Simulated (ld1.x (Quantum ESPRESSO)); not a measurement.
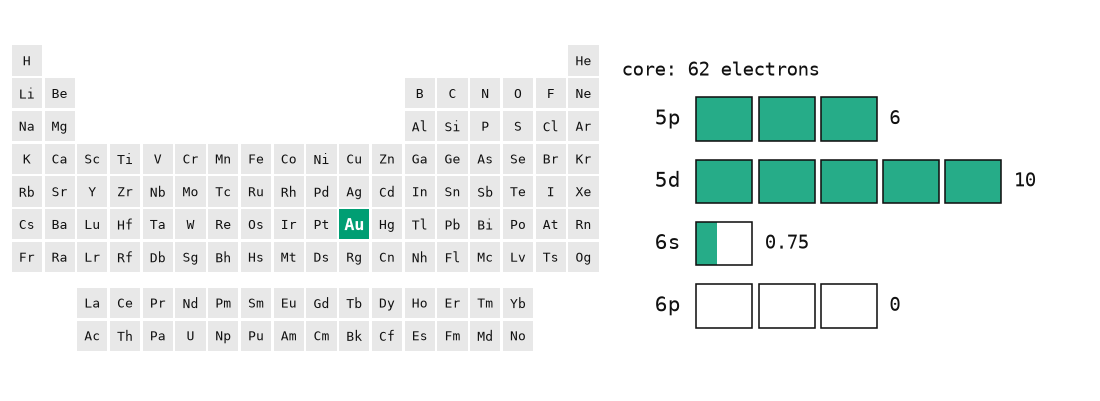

Left, the place of gold in the periodic table; right, the valence shells of the reference configuration: a box for each of the 2l + 1 orbitals, shaded by the share of the shell that is filled, with the electron count at the right.

**Pseudopotential generation for Au (part 1 of 2)**

- system: gold (Au, Z = 79), core [Kr] 4d10 4f14 5s2, reference valence 5p6 5d10 6s0.75 6p0 (an ion of charge +0.25), valence charge 17.
- method: TM potential, PW91, non-relativistic, made with ld1.x (Quantum ESPRESSO) 7.5

**Input**
```
 &input
   title='Au', zed=79., rel=0, dft='PW91', iswitch=3,
   config='[Xe] 4f14 5d10 6s0.75 6p0',
   nld=3, rlderiv=2.15, eminld=-6.0, emaxld=5.0, deld=0.02
 /
 &inputp
   pseudotype=2, tm=.true., lloc=-2, rcloc=1.20,
   nlcc=.true., new_core_ps=.true., rcore=1.25,
   file_pseudopw='Au.UPF', file_wfcaegen='ae.wfc', file_wfcncgen='nc.wfc', file_beta='beta', file_chi='chi'
 /
3
6S  1  0   0.75   0.00  1.95  1.95  0.0
5P  2  1   6.00   0.00  1.65  1.65  0.0
5D  3  2  10.00   0.00  1.55  1.55  0.0
 &test
   configts(1)='5p6 5d10 6s0.75 6p0'
 /
```

**Input of the test run**
```
 &input
   title='Au', zed=79., rel=0, dft='PW91', iswitch=2,
   config='[Xe] 4f14 5d10 6s0.75 6p0'
 /
 &test
   file_pseudo='Au.UPF', nconf=8,
   configts(1)='5p6 5d10 6s0.75 6p0',
   configts(2)='5p6 5d10 6s1 6p0',
   configts(3)='5p6 5d10 6s0 6p0',
   configts(4)='5p6 5d9 6s0 6p0',
   configts(5)='5p6 5d9 6s2 6p0',
   configts(6)='5p6 5d9 6s1 6p1',
   configts(7)='5p5 5d10 6s1 6p0',
   configts(8)='5p6 5d10 6s0.5 6p0'
 /
```

Hardware: 1 CPU thread, shared host.

Command:
```bash
ld1.x < Au.in > Au.out
```

**The program's output**
```
     Program LD1 v.7.5
     --------------------------- All-electron run ----------------------------

     Au

     atomic number is 79.00
     dft =PW91   lsd =0 sic =0 latt =0  beta=0.20 tr2=1.0E-14
     Exchange-correlation= PW91
                           (   1   4   2   2   0   0   0)
     mesh =1279 r(mesh) = 100.03820 a.u. xmin = -7.00 dx = 0.01250
     1 Ry =  13.60569312 eV

     n l     nl                  e(Ry)          e(Ha)          e(eV)
     1 0     1S 1( 2.00)     -5371.3025     -2685.6512    -73080.2932
     2 0     2S 1( 2.00)      -896.4664      -448.2332    -12197.0469
     2 1     2P 1( 6.00)      -861.9010      -430.9505    -11726.7609
     3 0     3S 1( 2.00)      -209.9055      -104.9528     -2855.9102
     3 1     3P 1( 6.00)      -193.6034       -96.8017     -2634.1078
     4 0     4S 1( 2.00)       -44.3681       -22.1840      -603.6581
     4 1     4P 1( 6.00)       -37.3354       -18.6677      -507.9741
     3 2     3D 1(10.00)      -163.1713       -81.5856     -2220.0581
     5 0     5S 1( 2.00)        -6.3504        -3.1752       -86.4013
     5 1     5P 1( 6.00)        -4.1274        -2.0637       -56.1555
     4 2     4D 1(10.00)       -24.4033       -12.2016      -332.0234
     4 3     4F 1(14.00)        -7.0802        -3.5401       -96.3308
     5 2     5D 1(10.00)        -0.7311        -0.3656        -9.9475
     6 0     6S 1( 0.75)        -0.4191        -0.2096        -5.7022
     6 1     6P 1( 0.00)        -0.1541        -0.0770        -2.0960

     final scf error:  6.8E-15 reached in  31 iterations

     Etot =  -35741.525133 Ry,  -17870.762566 Ha, -486288.222704 eV

     Ekin =   35732.596882 Ry,   17866.298441 Ha,  486166.747667 eV
     Encl =  -85120.085603 Ry,  -42560.042801 Ha,-1158117.763313 eV
     Eh   =   14333.021844 Ry,    7166.510922 Ha,  195010.696739 eV
     Exc  =    -687.058257 Ry,    -343.529128 Ha,   -9347.903797 eV

     normalization and overlap integrals

     s(1S/1S) =  1.000000  <r> =   0.0192  <r2> =    0.0005  r(max) =   0.0127
     s(2S/2S) =  1.000000  <r> =   0.0807  <r2> =    0.0076  r(max) =   0.0693
     s(2P/2P) =  1.000000  <r> =   0.0682  <r2> =    0.0056  r(max) =   0.0533
     s(3S/3S) =  1.000000  <r> =   0.2037  <r2> =    0.0473  r(max) =   0.1884
     s(3P/3P) =  1.000000  <r> =   0.1941  <r2> =    0.0435  r(max) =   0.1769
     s(4S/4S) =  1.000000  <r> =   0.4487  <r2> =    0.2267  r(max) =   0.4192
     s(4P/4P) =  1.000000  <r> =   0.4528  <r2> =    0.2326  r(max) =   0.4192
     s(3D/3D) =  1.000000  <r> =   0.1695  <r2> =    0.0335  r(max) =   0.1395
     s(5S/5S) =  1.000000  <r> =   1.0275  <r2> =    1.1850  r(max) =   0.9329
     s(5P/5P) =  1.000000  <r> =   1.1195  <r2> =    1.4191  r(max) =   0.9931
     s(4D/4D) =  1.000000  <r> =   0.4609  <r2> =    0.2450  r(max) =   0.4140
     s(4F/4F) =  1.000000  <r> =   0.4867  <r2> =    0.2857  r(max) =   0.3699
     s(5D/5D) =  1.000000  <r> =   1.5704  <r2> =    2.9624  r(max) =   1.1979
     s(6S/6S) =  1.000000  <r> =   3.2667  <r2> =   12.3207  r(max) =   2.6328
     s(6P/6P) =  1.000000  <r> =   4.7643  <r2> =   26.6213  r(max) =   3.6439

     ------------------------ End of All-electron run ------------------------

     --------------------- Generating NC pseudopotential ---------------------

      Generating local potential from pseudized AE potential:
      Matching radius rcloc =   1.2000
      Enforcing V''(0)=0 (lloc=-2)

      Local pseudo, rcloc= 1.198 Estimated cut-off energy=    22.23 Ry

      Computing core charge for nlcc:

       r > 1.26 : true rho core
      Core charge pseudized with two Bessel functions
      Integrated core pseudo-charge :   6.96

      Wfc   6S  rcut= 1.926  Using Troullier-Martins method

      Wfc   5P  rcut= 1.658  Using Troullier-Martins method

      Wfc   5D  rcut= 1.538  Using Troullier-Martins method

     ------------------- End of pseudopotential generation -------------------

     --------------------------- All-electron run ----------------------------

     Au

     atomic number is 79.00
     dft =PW91   lsd =0 sic =0 latt =0  beta=0.20 tr2=1.0E-14
     Exchange-correlation= PW91
                           (   1   4   2   2   0   0   0)
     mesh =1279 r(mesh) = 100.03820 a.u. xmin = -7.00 dx = 0.01250
     1 Ry =  13.60569312 eV

     n l     nl                  e(Ry)          e(Ha)          e(eV)
     1 0     1S 1( 2.00)     -5371.3025     -2685.6512    -73080.2932
     2 0     2S 1( 2.00)      -896.4664      -448.2332    -12197.0469
     2 1     2P 1( 6.00)      -861.9010      -430.9505    -11726.7609
     3 0     3S 1( 2.00)      -209.9055      -104.9528     -2855.9102
     3 1     3P 1( 6.00)      -193.6034       -96.8017     -2634.1078
     4 0     4S 1( 2.00)       -44.3681       -22.1840      -603.6581
     4 1     4P 1( 6.00)       -37.3354       -18.6677      -507.9741
     3 2     3D 1(10.00)      -163.1713       -81.5856     -2220.0581
     5 0     5S 1( 2.00)        -6.3504        -3.1752       -86.4013
     5 1     5P 1( 6.00)        -4.1274        -2.0637       -56.1555
     4 2     4D 1(10.00)       -24.4033       -12.2016      -332.0234
     4 3     4F 1(14.00)        -7.0802        -3.5401       -96.3308
     5 2     5D 1(10.00)        -0.7311        -0.3656        -9.9475
     6 0     6S 1( 0.75)        -0.4191        -0.2096        -5.7022
     6 1     6P 1( 0.00)        -0.1541        -0.0770        -2.0960

     final scf error:  6.8E-15 reached in  31 iterations

     Etot =  -35741.525133 Ry,  -17870.762566 Ha, -486288.222704 eV

     Ekin =   35732.596882 Ry,   17866.298441 Ha,  486166.747667 eV
     Encl =  -85120.085603 Ry,  -42560.042801 Ha,-1158117.763313 eV
     Eh   =   14333.021844 Ry,    7166.510922 Ha,  195010.696739 eV
     Exc  =    -687.058257 Ry,    -343.529128 Ha,   -9347.903797 eV

     normalization and overlap integrals

     s(1S/1S) =  1.000000  <r> =   0.0192  <r2> =    0.0005  r(max) =   0.0127
     s(2S/2S) =  1.000000  <r> =   0.0807  <r2> =    0.0076  r(max) =   0.0693
     s(2P/2P) =  1.000000  <r> =   0.0682  <r2> =    0.0056  r(max) =   0.0533
     s(3S/3S) =  1.000000  <r> =   0.2037  <r2> =    0.0473  r(max) =   0.1884
     s(3P/3P) =  1.000000  <r> =   0.1941  <r2> =    0.0435  r(max) =   0.1769
     s(4S/4S) =  1.000000  <r> =   0.4487  <r2> =    0.2267  r(max) =   0.4192
     s(4P/4P) =  1.000000  <r> =   0.4528  <r2> =    0.2326  r(max) =   0.4192
     s(3D/3D) =  1.000000  <r> =   0.1695  <r2> =    0.0335  r(max) =   0.1395
     s(5S/5S) =  1.000000  <r> =   1.0275  <r2> =    1.1850  r(max) =   0.9329
     s(5P/5P) =  1.000000  <r> =   1.1195  <r2> =    1.4191  r(max) =   0.9931
     s(4D/4D) =  1.000000  <r> =   0.4609  <r2> =    0.2450  r(max) =   0.4140
     s(4F/4F) =  1.000000  <r> =   0.4867  <r2> =    0.2857  r(max) =   0.3699
     s(5D/5D) =  1.000000  <r> =   1.5704  <r2> =    2.9624  r(max) =   1.1979
     s(6S/6S) =  1.000000  <r> =   3.2667  <r2> =   12.3207  r(max) =   2.6328
     s(6P/6P) =  1.000000  <r> =   4.7643  <r2> =   26.6213  r(max) =   3.6439

     ------------------------ End of All-electron run ------------------------

     Computing logarithmic derivative in   2.14218
     Computing logarithmic derivative in   2.14218
     Computing the partial wave expansion
     R is outside the sphere for l=    0 j= 0.00
     R is outside the sphere for l=    1 j= 0.00
     R is outside the sphere for l=    2 j= 0.00

     ---------------------- Testing the pseudopotential ----------------------

     Au

     atomic number is 79.00   valence charge is 17.00
     dft =PW91   lsd =0 sic =0 latt =0  beta=0.20 tr2=1.0E-14
     mesh =1279 r(mesh) = 100.03820 xmin = -7.00 dx = 0.01250

     n l     nl             e AE (Ry)        e PS (Ry)    De AE-PS (Ry)
     2 1     5P   1( 6.00)       -4.12735       -4.12735        0.00000
     3 2     5D   1(10.00)       -0.73113       -0.73113        0.00000
     1 0     6S   1( 0.75)       -0.41910       -0.41910       -0.00000
     3 1     6P   1( 0.00)       -0.15405       -0.15769        0.00363

     eps = 2.5E-15  iter =  6

     Etot =  -35741.525133 Ry,  -17870.762566 Ha, -486288.222704 eV
     Etotps =  -214.898902 Ry,    -107.449451 Ha,   -2923.848510 eV

     Ekin =      78.413170 Ry,      39.206585 Ha,    1066.865530 eV
     Encl =    -446.315780 Ry,    -223.157890 Ha,   -6072.435544 eV
     Ehrt =     175.082339 Ry,      87.541169 Ha,    2382.116574 eV
     Ecxc =     -37.795015 Ry,     -18.897508 Ha,    -514.227377 eV
     (Ecc =     -12.073121 Ry,      -6.036561 Ha,    -164.263181 eV)
     Epseu=      15.716385 Ry,       7.858192 Ha,     213.832306 eV

     ---------------------- End of pseudopotential test ----------------------
```

**Output of the test run (extracts)**
```
     ---------------------- Testing the pseudopotential ----------------------

     Au

     atomic number is 79.00   valence charge is 17.00
     dft =PW91   lsd =0 sic =0 latt =0  beta=0.20 tr2=1.0E-14
     mesh =1279 r(mesh) = 100.03820 xmin = -7.00 dx = 0.01250

     n l     nl             e AE (Ry)        e PS (Ry)    De AE-PS (Ry)
     2 1     5P   1( 6.00)       -4.12735       -4.12735        0.00000
     3 2     5D   1(10.00)       -0.73113       -0.73113        0.00000
     1 0     6S   1( 0.75)       -0.41910       -0.41910       -0.00000
     3 1     6P   1( 0.00)       -0.15405       -0.15769        0.00363

     eps = 5.2E-15  iter =  6

     Etot =  -35741.525133 Ry,  -17870.762566 Ha, -486288.222706 eV
     Etotps =  -214.898902 Ry,    -107.449451 Ha,   -2923.848508 eV

     Ekin =      78.413170 Ry,      39.206585 Ha,    1066.865527 eV
     Encl =    -446.315779 Ry,    -223.157890 Ha,   -6072.435531 eV
     Ehrt =     175.082338 Ry,      87.541169 Ha,    2382.116567 eV
     Ecxc =     -37.795015 Ry,     -18.897508 Ha,    -514.227376 eV
     (Ecc =     -12.073121 Ry,      -6.036561 Ha,    -164.263181 eV)
     Epseu=      15.716385 Ry,       7.858192 Ha,     213.832305 eV

     ---------------------- End of pseudopotential test ----------------------

     ---------------------- Testing the pseudopotential ----------------------

     Au

     atomic number is 79.00   valence charge is 17.00
     dft =PW91   lsd =0 sic =0 latt =0  beta=0.20 tr2=1.0E-14
     mesh =1279 r(mesh) = 100.03820 xmin = -7.00 dx = 0.01250

     n l     nl             e AE (Ry)        e PS (Ry)    De AE-PS (Ry)
     2 1     5P   1( 6.00)       -3.99260       -3.99305        0.00044
     3 2     5D   1(10.00)       -0.59717       -0.59735        0.00018
     1 0     6S   1( 1.00)       -0.30665       -0.30659       -0.00006
     3 1     6P   1( 0.00)       -0.06449       -0.06720        0.00270

     eps = 6.2E-15  iter =  8

     Etot =  -35741.615735 Ry,  -17870.807867 Ha, -486289.455404 eV
     Etotps =  -214.989491 Ry,    -107.494746 Ha,   -2925.081045 eV
     dEtot_ae =      -0.090602 Ry
     dEtot_ps =      -0.090590 Ry,   Delta E=      -0.000012 Ry

     Ekin =      78.285279 Ry,      39.142639 Ha,    1065.125481 eV
     Encl =    -448.558777 Ry,    -224.279388 Ha,   -6102.953062 eV
     Ehrt =     177.349430 Ry,      88.674715 Ha,    2412.961923 eV
     Ecxc =     -37.872310 Ry,     -18.936155 Ha,    -515.279031 eV
     (Ecc =     -12.073121 Ry,      -6.036561 Ha,    -164.263181 eV)
     Epseu=      15.806886 Ry,       7.903443 Ha,     215.063645 eV

     ---------------------- End of pseudopotential test ----------------------

     ---------------------- Testing the pseudopotential ----------------------

     Au

     atomic number is 79.00   valence charge is 17.00
     dft =PW91   lsd =0 sic =0 latt =0  beta=0.20 tr2=1.0E-14
     mesh =1279 r(mesh) = 100.03820 xmin = -7.00 dx = 0.01250

     n l     nl             e AE (Ry)        e PS (Ry)    De AE-PS (Ry)
     2 1     5P   1( 6.00)       -4.57016       -4.56882       -0.00133
     3 2     5D   1(10.00)       -1.16915       -1.16878       -0.00037
     1 0     6S   1( 0.00)       -0.78700       -0.78753        0.00053
     3 1     6P   1( 0.00)       -0.46280       -0.46954        0.00674  !

     eps = 6.6E-15  iter =  7

     Etot =  -35741.075448 Ry,  -17870.537724 Ha, -486282.104430 eV
     Etotps =  -214.449046 Ry,    -107.224523 Ha,   -2917.727913 eV
     dEtot_ae =       0.449685 Ry
     dEtot_ps =       0.449855 Ry,   Delta E=      -0.000170 Ry

     Ekin =      78.861703 Ry,      39.430852 Ha,    1072.968136 eV
     Encl =    -438.946831 Ry,    -219.473416 Ha,   -5972.175885 eV
     Ehrt =     167.841921 Ry,      83.920960 Ha,    2283.605666 eV
     Ecxc =     -37.542032 Ry,     -18.771016 Ha,    -510.785362 eV
     (Ecc =     -12.073121 Ry,      -6.036561 Ha,    -164.263181 eV)
     Epseu=      15.336193 Ry,       7.668096 Ha,     208.659531 eV

     ---------------------- End of pseudopotential test ----------------------

     ---------------------- Testing the pseudopotential ----------------------

     Au

     atomic number is 79.00   valence charge is 17.00
     dft =PW91   lsd =0 sic =0 latt =0  beta=0.20 tr2=1.0E-14
     mesh =1279 r(mesh) = 100.03820 xmin = -7.00 dx = 0.01250

     n l     nl             e AE (Ry)        e PS (Ry)    De AE-PS (Ry)
     2 1     5P   1( 6.00)       -5.53652       -5.53584       -0.00069
     3 2     5D   1( 9.00)       -2.07193       -2.07195        0.00002
     1 0     6S   1( 0.00)       -1.44452       -1.44573        0.00121
     3 1     6P   1( 0.00)       -1.02954       -1.04331        0.01377  !

     eps = 2.7E-15  iter =  8

     Etot =  -35739.463525 Ry,  -17869.731763 Ha, -486260.173105 eV
     Etotps =  -212.837364 Ry,    -106.418682 Ha,   -2895.799855 eV
     dEtot_ae =       2.061608 Ry
     dEtot_ps =       2.061538 Ry,   Delta E=       0.000070 Ry

     Ekin =      77.162196 Ry,      38.581098 Ha,    1049.845156 eV
     Encl =    -421.983740 Ry,    -210.991870 Ha,   -5741.381270 eV
     Ehrt =     153.190449 Ry,      76.595225 Ha,    2084.262243 eV
     Ecxc =     -36.596955 Ry,     -18.298478 Ha,    -497.926942 eV
     (Ecc =     -12.073121 Ry,      -6.036561 Ha,    -164.263181 eV)
     Epseu=      15.390687 Ry,       7.695343 Ha,     209.400958 eV

     ---------------------- End of pseudopotential test ----------------------
```

(Continued in part 2.) Outcome of the run: generated, with a ghost state.

Cost: the calculation behind this took 1.4 s on one thread (processor not recorded).
